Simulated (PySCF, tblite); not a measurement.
# C6H12GaN: geometry, infrared bands and NMR shifts

What infrared bands and NMR shifts should C6H12GaN (`C/C=C1/CC[N]([GaH2])C1`) show?

Computed with tblite 0.8.0 and PySCF 2.14.0, with density-fitted response routines of our own, on a single molecule in the gas phase. Atoms are numbered from 0 throughout.

## 1. The molecule as given

20 atoms, charge 0, multiplicity 1; geometry from: force field or distance geometry start.

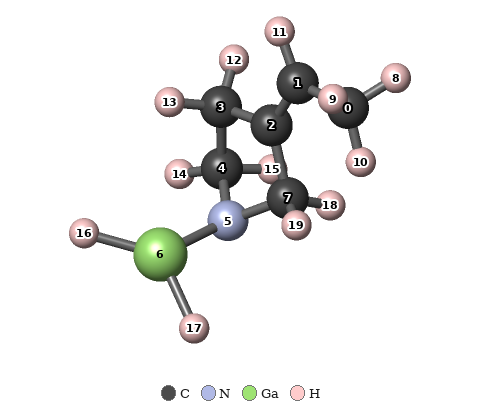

As it starts; carbon dark grey, nitrogen light blue, gallium green, hydrogen pink, atoms numbered; sticks join atoms by distance.

## 2. Geometry optimisation with GFN2-xTB

The job: settings as JSON, then the geometry in Å.

```
{"job": {"kind": "relax", "xc": "GFN2-xTB", "basis": "xTB"}, "charge": 0, "multiplicity": 1}
C     -2.572200     0.727600     0.743900
C     -1.679600    -0.450500     0.742600
C     -0.519900    -0.424800     0.063000
C      0.465900    -1.544000    -0.019700
C      1.385100    -1.051900    -1.105600
N      1.437300     0.358600    -0.768800
Ga     2.408300     1.180600     0.611000
C      0.032000     0.685100    -0.768800
H     -3.556300     0.410700     0.289400
H     -2.822600     1.104300     1.773700
H     -2.187500     1.572800     0.135700
H     -1.917600    -1.347100     1.302700
H     -0.023500    -2.499600    -0.223300
H      1.047600    -1.620800     0.930900
H      2.342400    -1.546800    -1.166900
H      0.798700    -1.071700    -2.061200
H      3.383000     0.463800     1.609500
H      2.447500     2.772500     0.084000
H     -0.293700     0.612700    -1.834900
H     -0.180200     1.679100    -0.340400
```

Command:

```
$ OMP_NUM_THREADS=1 python probes_run.py task.json out
```

This one command runs all jobs of the session in turn.

The log of the run:

```text
step      E/eV     max force
  0    -626.67166    1.807
  1    -626.82497    1.916
  2    -626.91071    0.645
  3    -626.97070    0.512
  4    -627.02367    0.553
  5    -627.05206    0.610
  6    -627.10706    0.500
  7    -627.13817    0.464
  8    -627.15902    0.290
  9    -627.17176    0.253
 10    -627.18083    0.230
 11    -627.18819    0.229
 12    -627.19472    0.178
 13    -627.19945    0.192
 14    -627.20302    0.179
 15    -627.20609    0.150
 16    -627.20904    0.128
 17    -627.21213    0.131
 18    -627.21541    0.142
 19    -627.21888    0.125
 20    -627.22254    0.145
 21    -627.22632    0.145
 22    -627.23013    0.184
 23    -627.23420    0.196
 24    -627.23872    0.160
 25    -627.24351    0.143
 26    -627.24831    0.149
 27    -627.25302    0.144
 28    -627.25771    0.149
 29    -627.26232    0.148
 30    -627.26638    0.146
 31    -627.27001    0.144
 32    -627.27397    0.152
 33    -627.27883    0.157
 34    -627.28427    0.172
 35    -627.28986    0.167
 36    -627.29544    0.165
 37    -627.30048    0.162
 38    -627.30471    0.135
 39    -627.30875    0.157
 40    -627.31278    0.152
 41    -627.31519    0.215
 42    -627.31914    0.123
 43    -627.32154    0.104
 44    -627.32383    0.111
 45    -627.32581    0.126
 46    -627.32861    0.133
 47    -627.33083    0.096
 48    -627.33245    0.086
 49    -627.33395    0.082
 50    -627.33569    0.101
 51    -627.33731    0.109
 52    -627.33847    0.074
 53    -627.33941    0.065
 54    -627.34038    0.077
 55    -627.34155    0.079
 56    -627.34245    0.065
 57    -627.34320    0.065
 58    -627.34405    0.062
 59    -627.34525    0.086
 60    -627.34664    0.087
 61    -627.34799    0.091
 62    -627.34923    0.115
 63    -627.35047    0.106
 64    -627.35181    0.091
 65    -627.35322    0.085
 66    -627.35442    0.086
 67    -627.35538    0.060
 68    -627.35611    0.062
 69    -627.35671    0.062
 70    -627.35718    0.060
 71    -627.35774    0.049
 72    -627.35842    0.051
 73    -627.35918    0.053
 74    -627.35983    0.055
 75    -627.36032    0.053
 76    -627.36077    0.046
 77    -627.36142    0.051
 78    -627.36237    0.050
 79    -627.36342    0.059
 80    -627.36433    0.065
 81    -627.36512    0.056
 82    -627.36592    0.061
 83    -627.36668    0.060
 84    -627.36725    0.045
 85    -627.36765    0.045
 86    -627.36799    0.042
 87    -627.36837    0.038
 88    -627.36874    0.037
 89    -627.36901    0.030
 90    -627.36917    0.020
 91    -627.36927    0.020
 92    -627.36935    0.018
 93    -627.36943    0.016
 94    -627.36950    0.018
 95    -627.36956    0.016
 96    -627.36965    0.015
 97    -627.36975    0.019
 98    -627.36987    0.022
 99    -627.36999    0.027
100    -627.37013    0.030
101    -627.37033    0.033
102    -627.37065    0.037
103    -627.37107    0.048
104    -627.37153    0.050
105    -627.37189    0.036
106    -627.37210    0.026
107    -627.37222    0.034
108    -627.37230    0.020
109    -627.37239    0.016
110    -627.37250    0.021
111    -627.37259    0.028
112    -627.37271    0.026
113    -627.37285    0.028
114    -627.37304    0.034
115    -627.37324    0.033
116    -627.37342    0.031
117    -627.37358    0.028
118    -627.37376    0.029
119    -627.37397    0.025
120    -627.37420    0.033
121    -627.37440    0.027
122    -627.37456    0.022
123    -627.37468    0.020
124    -627.37477    0.020
125    -627.37484    0.017
126    -627.37489    0.013
127    -627.37493    0.012
128    -627.37498    0.011
129    -627.37501    0.013
130    -627.37504    0.010
131    -627.37505    0.008
```

Relaxation path: (not every step is listed)

| step | energy from step 0 (eV) | largest force (eV/Å) |
| --- | --- | --- |
| 0 | 0.0000 | 1.8066 |
| 1 | -0.1533 | 1.9163 |
| 2 | -0.2391 | 0.6453 |
| 3 | -0.2990 | 0.5120 |
| 4 | -0.3520 | 0.5525 |
| 5 | -0.3804 | 0.6105 |
| 6 | -0.4354 | 0.5003 |
| 7 | -0.4665 | 0.4645 |
| 8 | -0.4874 | 0.2900 |
| 19 | -0.5472 | 0.1252 |
| 30 | -0.5947 | 0.1457 |
| 41 | -0.6435 | 0.2148 |
| 52 | -0.6668 | 0.0737 |
| 63 | -0.6788 | 0.1061 |
| 74 | -0.6882 | 0.0549 |
| 85 | -0.6960 | 0.0453 |
| 96 | -0.6980 | 0.0151 |
| 107 | -0.7006 | 0.0344 |
| 118 | -0.7021 | 0.0286 |
| 126 | -0.7032 | 0.0135 |
| 127 | -0.7033 | 0.0117 |
| 128 | -0.7033 | 0.0114 |
| 129 | -0.7034 | 0.0130 |
| 130 | -0.7034 | 0.0099 |
| 131 | -0.7034 | 0.0079 |

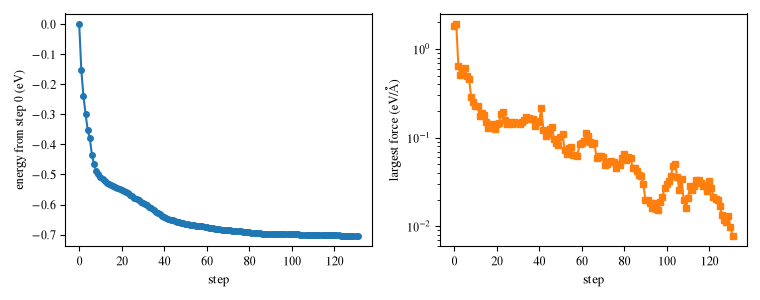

Energy and largest force along the relaxation.

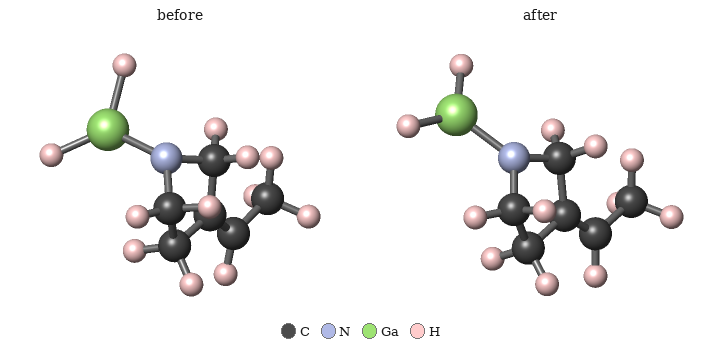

Before and after, at one scale.

Close pairs (by a distance rule), those that changed most:

| bond | before (Å) | after (Å) | change (Å) |
| --- | --- | --- | --- |
| Ga6–H17 | 1.677 | 1.554 | -0.124 |
| N5–Ga6 | 1.877 | 1.820 | -0.057 |
| C0–H8 | 1.129 | 1.090 | -0.040 |
| C0–H9 | 1.125 | 1.090 | -0.034 |
| C3–C4 | 1.505 | 1.533 | +0.028 |
| C0–H10 | 1.110 | 1.086 | -0.024 |
| C3–H13 | 1.117 | 1.095 | -0.022 |
| C4–H15 | 1.121 | 1.100 | -0.022 |

The next job starts from the end point, and lists it.

## 3. Infrared spectrum with GFN2-xTB

The job: settings as JSON, then the geometry in Å.

```
{"job": {"kind": "ir", "xc": "GFN2-xTB", "basis": "xTB"}, "charge": 0, "multiplicity": 1}
C     -2.846376     0.664285     0.608577
C     -1.878918    -0.473979     0.581743
C     -0.637539    -0.425111     0.125703
C      0.336857    -1.576769     0.101641
C      1.441309    -1.063981    -0.829831
N      1.462885     0.370164    -0.593863
Ga     2.874601     1.295019     0.086813
C      0.064437     0.767918    -0.482559
H     -3.769763     0.380540     0.104164
H     -3.098921     0.915736     1.639110
H     -2.439390     1.546104     0.123237
H     -2.255187    -1.407441     0.981356
H     -0.119175    -2.502982    -0.245803
H      0.740592    -1.739085     1.106218
H      2.426635    -1.499222    -0.626255
H      1.172438    -1.275064    -1.875007
H      4.266482     0.605187     0.055032
H      2.637730     2.775289     0.495506
H     -0.360778     0.973060    -1.478962
H     -0.023070     1.681010     0.120144
```

The log of the run:

```text
mode    cm-1     km/mol
  1      46.0      0.18
  2      75.1      1.01
  3      83.7      0.36
  4     114.2      0.25
  5     205.1      0.09
  6     214.4      0.45
  7     231.1      3.36
  8     285.2      9.95
  9     359.8     30.84
 10     397.6    153.19
 11     416.7     35.73
 12     427.4     78.02
 13     458.8      1.47
 14     588.0      1.82
 15     664.5    311.77
 16     692.1      5.26
 17     794.0      4.41
 18     836.5      5.32
 19     893.2      1.79
 20     972.6      5.90
 21     997.6     44.57
 22     999.6      7.17
 23    1006.6     18.24
 24    1028.4      1.31
 25    1047.0      4.65
 26    1115.9     18.12
 27    1134.0      3.98
 28    1135.7     25.09
 29    1160.1     26.92
 30    1187.0      2.19
 31    1224.8      8.68
 32    1255.6      2.39
 33    1272.9      7.44
 34    1296.9     21.24
 35    1321.8      8.06
 36    1402.9      3.87
 37    1453.0      1.83
 38    1455.0      1.32
 39    1473.7      0.35
 40    1483.2      3.01
 41    1488.3      3.67
 42    1666.0    132.58
 43    1708.1    708.95
 44    1760.3      1.71
 45    2813.8     61.61
 46    2858.1     80.92
 47    2881.9     32.99
 48    2904.5     46.79
 49    2931.9     51.37
 50    2992.2     28.44
 51    2998.1     34.32
 52    3010.0     39.43
 53    3046.0     22.47
 54    3063.4     60.24
```

Which atoms move in the most intense modes:

| cm⁻¹ | km/mol | atoms |
| --- | --- | --- |
| 398 | 153.2 | H17 47 %, H16 45 % |
| 427 | 78.0 | H17 25 %, H16 24 %, C2 16 % |
| 664 | 311.8 | H16 48 %, H17 48 % |
| 1666 | 132.6 | H16 50 %, H17 49 % |
| 1708 | 709.0 | H17 49 %, H16 49 % |
| 2814 | 61.6 | H18 89 % |
| 2858 | 80.9 | H15 89 % |
| 3063 | 60.2 | H10 77 %, H11 16 % |

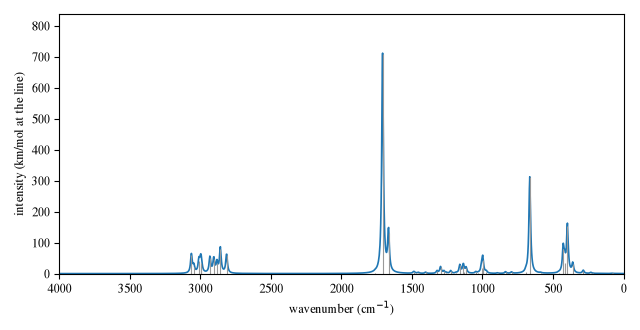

The infrared spectrum from these modes, unscaled. Lines are broadened to a width of 14 cm⁻¹ (Lorentzian).

## 4. NMR shieldings: PBE0/pcSseg-1

The job, as its differences from that of step 3:

```diff
@@ -1,2 +1,2 @@
-{"job": {"kind": "ir", "xc": "GFN2-xTB", "basis": "xTB"}, "charge": 0, "multiplicity": 1}
+{"job": {"kind": "nmr", "xc": "PBE0", "basis": "pcSseg-1"}, "charge": 0, "multiplicity": 1}
 C     -2.846376     0.664285     0.608577
```

Method: GIAO PBE0/pcSseg-1 NMR shielding, non-relativistic, gas phase.

The log of the run:

```text
coarse grid: 73280 points
cycle   1  E = -2214.4908434488  dE =  4.020e-01  |g| = 1.020e+00  |ddm| = 4.161e+00
cycle   2  E = -2214.3581621337  dE =  1.327e-01  |g| = 1.322e+00  |ddm| = 1.332e+00
cycle   3  E = -2214.5830525308  dE = -2.249e-01  |g| = 2.750e-01  |ddm| = 9.834e-01
cycle   4  E = -2214.5989614430  dE = -1.591e-02  |g| = 7.636e-02  |ddm| = 2.720e-01
cycle   5  E = -2214.5999711124  dE = -1.010e-03  |g| = 1.836e-02  |ddm| = 8.031e-02
cycle   6  E = -2214.6000366474  dE = -6.553e-05  |g| = 8.185e-03  |ddm| = 2.082e-02
cycle   7  E = -2214.6000518621  dE = -1.521e-05  |g| = 1.452e-03  |ddm| = 8.008e-03
cycle   8  E = -2214.6000523269  dE = -4.648e-07  |g| = 3.725e-04  |ddm| = 1.577e-03
final grid: 156000 points
cycle   9  E = -2214.6000769471  dE = -4.828e-08  |g| = 4.336e-04  |ddm| = 2.312e-03
cycle  10  E = -2214.6000769129  dE =  3.422e-08  |g| = 5.708e-04  |ddm| = 8.364e-04
cycle  11  E = -2214.6000769912  dE = -7.833e-08  |g| = 9.984e-05  |ddm| = 5.084e-04
cycle  12  E = -2214.6000769936  dE = -2.382e-09  |g| = 9.831e-06  |ddm| = 8.837e-05
cycle  13  E = -2214.6000769936  dE = -1.182e-11  |g| = 7.552e-06  |ddm| = 1.537e-05
converged SCF energy = -2214.6000769936

GIAO shielding tensors (ppm)
atom      isotropic    diamagn.    paramagn.     s11        s22        s33       span
  0 C      168.162     248.316     -80.154    154.974    165.762    183.750     28.776
  1 C       64.348     253.145    -188.797    -41.480     77.628    156.895    198.376
  2 C       37.447     262.855    -225.408    -65.378     60.142    117.576    182.953
  3 C      145.303     246.769    -101.466    123.345    152.770    159.793     36.448
  4 C      128.782     245.425    -116.644     97.945    123.534    164.865     66.920
  5 N      122.098     330.093    -207.995     -1.873    156.975    211.192    213.065
  6 Ga    1306.609    2639.741   -1333.132   1263.414   1321.897   1334.516     71.102
  7 C      127.347     244.163    -116.816    103.926    119.931    158.183     54.257
  8 H       29.894      27.739       2.154     25.815     27.475     36.391     10.576
  9 H       29.888      28.390       1.498     26.015     27.275     36.373     10.357
 10 H       30.020      31.255      -1.235     25.244     31.423     33.392      8.148
 11 H       26.004      32.927      -6.922     22.469     25.481     30.064      7.595
 12 H       29.231      30.643      -1.412     24.914     27.853     34.926     10.013
 13 H       29.219      30.639      -1.421     24.960     28.076     34.620      9.660
 14 H       27.730      29.950      -2.220     22.829     27.712     32.648      9.819
 15 H       28.304      29.479      -1.174     22.953     27.046     34.914     11.962
 16 H       26.224      28.280      -2.056     20.701     21.203     36.767     16.066
 17 H       26.202      28.407      -2.205     20.626     21.306     36.674     16.048
 18 H       27.585      30.321      -2.736     21.985     27.610     33.158     11.173
 19 H       27.019      32.092      -5.073     21.545     28.048     31.464      9.919
```

It took 51 s on 1 thread of Arm Neoverse V1, shared host; peak memory 0.93 GiB.

Shifts follow as δ = σ(reference) − σ, with reference shieldings (ppm) from runs at the same level and on the same kind of geometry: 1H TMS 31.72, 13C TMS 186.9, 15N NH3 267.7. The references are single molecules in the gas phase, so shifts against H2O, NH3, PH3, H3PO4 or CFCl3 are not on the usual liquid scales and can be off by tens of ppm. Atoms listed in one row are averaged.

| atoms | environment | σ (ppm) | δ (ppm) |
| --- | --- | --- | --- |
| C2 | fully substituted alkene carbon | 37.4 | 149.5 |
| C1 | alkene CH | 64.3 | 122.6 |
| C7 | allylic sp3 CH2 bonded to N | 127.3 | 59.6 |
| C4 | sp3 CH2 bonded to N | 128.8 | 58.1 |
| C3 | allylic sp3 CH2 | 145.3 | 41.6 |
| C0 | allylic methyl carbon | 168.2 | 18.8 |
| H11 | hydrogen on an alkene CH | 26.00 | 5.71 |
| H16, H17 | hydrogen on a Ga bonded to N | 26.21 | 5.50 |
| H18, H19 | hydrogen on an allylic sp3 CH2 bonded to N | 27.30 | 4.42 |
| H14, H15 | hydrogen on an sp3 CH2 bonded to N | 28.02 | 3.70 |
| H12, H13 | hydrogen on an allylic sp3 CH2 | 29.22 | 2.49 |
| H8, H9, H10 | hydrogen on an allylic methyl carbon | 29.93 | 1.78 |
| N5 | nitrogen bonded to 2 C, Ga, in a 5-membered ring | 122.1 | 145.6 |
| Ga6 | Ga bonded to N, 2 H | 1307 | – |

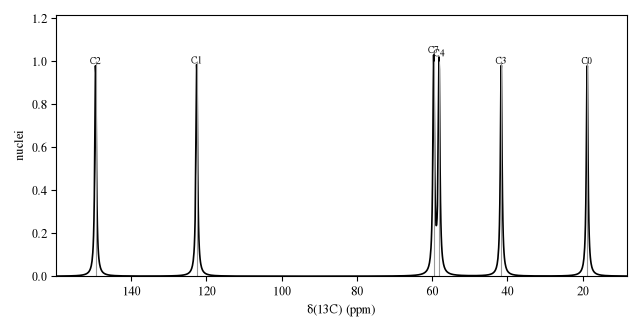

13C lines at the computed shifts, without couplings. Lines are broadened to a width of 0.52 ppm (Lorentzian).

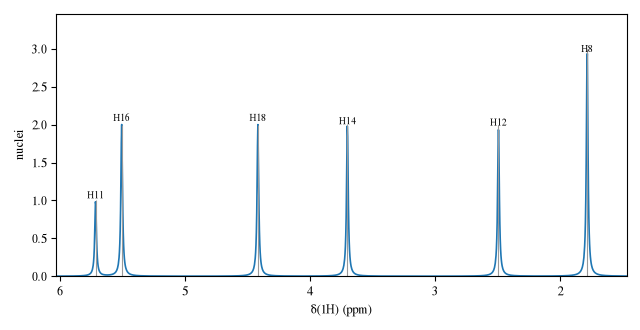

1H lines at the computed shifts, without couplings. Lines are broadened to a width of 0.02 ppm (Lorentzian).

The run also stored atomic charges by several schemes (e):

| atoms | Mulliken | IAO | Hirshfeld | ESP fit |
| --- | --- | --- | --- | --- |
| C0 | -0.21 | -0.42 | -0.12 | -0.23 |
| C1 | -0.16 | -0.17 | -0.06 | -0.29 |
| C2 | -0.40 | -0.01 | -0.01 | 0.12 |
| C3 | -0.10 | -0.28 | -0.08 | -0.24 |
| C4 | 0.03 | -0.14 | -0.03 | 0.11 |
| N5 | -0.89 | -0.44 | -0.20 | -0.54 |
| Ga6 | 0.56 | 0.50 | 0.40 | 0.66 |
| C7 | 0.18 | -0.16 | -0.04 | 0.06 |

IAO charges:

C0 -0.42; C1 -0.17; C2 -0.01; C3 -0.28; C4 -0.14; N5 -0.44; Ga6 0.50; C7 -0.16; H8 0.15; H9 0.15; H10 0.14; H11 0.14; H12 0.14; H13 0.14; H14 0.14; H15 0.12; H16 -0.14; H17 -0.14; H18 0.13; H19 0.14

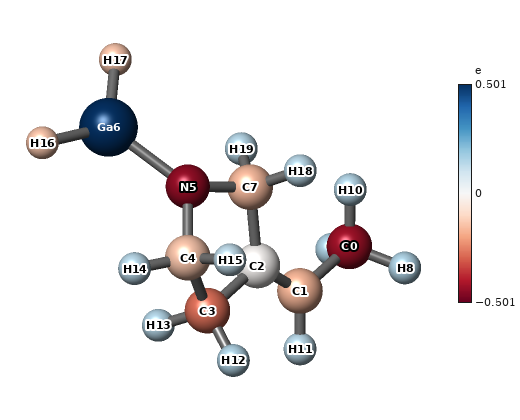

IAO charges, as colours on the atoms.

Mayer bond orders: C0–C1 1.08, C1–C2 1.91, C2–C3 1.03, C3–C4 1.03, C4–N5 0.95, N5–Ga6 0.94, N5–C7 0.93, C7–C2 0.98.

Ring of atoms C2, C3, C4, N5, C7: NICS(0) -3.8, NICS(1) -3.3, NICS(1)zz -3.7 ppm (means of both faces).

## 5. Outcome

```
                                                              quantity                                     value
                             strongest single infrared mode (GFN2-xTB)                     1708 cm⁻¹, 709 km/mol
                                          zero-point energy (GFN2-xTB)                             99.1 kcal/mol
                                13C shifts against TMS (PBE0/pcSseg-1)  149.5, 122.6, 59.6, 58.1, 41.6, 18.8 ppm
1H shifts against TMS (PBE0/pcSseg-1, means over atoms taken as alike)    5.71, 5.50, 4.42, 3.70, 2.49, 1.78 ppm
                                15N shifts against NH3 (PBE0/pcSseg-1)                                 145.6 ppm
                                      shieldings of Ga (PBE0/pcSseg-1)                            Ga6 1306.6 ppm
```

Over 131 steps the energy fell by 0.703 eV; of the close pairs, Ga6–H17 changed most, 1.677 to 1.554 Å. No mode is imaginary among the 54: a minimum at this level. The strongest single mode, at 1708 cm⁻¹, moves mainly H17 and H16. Unscaled tight-binding wavenumbers are off by several per cent, some by more. Its intensities can rank the bands wrongly. H11 (hydrogen on an alkene CH) lies farthest downfield among hydrogen, at 5.71 ppm; attached to an sp2 carbon and in the plane of the double bond. At PBE0/pcSseg-1: The largest span, 213 ppm, is at N5, where the paramagnetic term is -208 ppm. Spin-orbit coupling is left out, which matters for shieldings and couplings at and beside the heavy atoms.
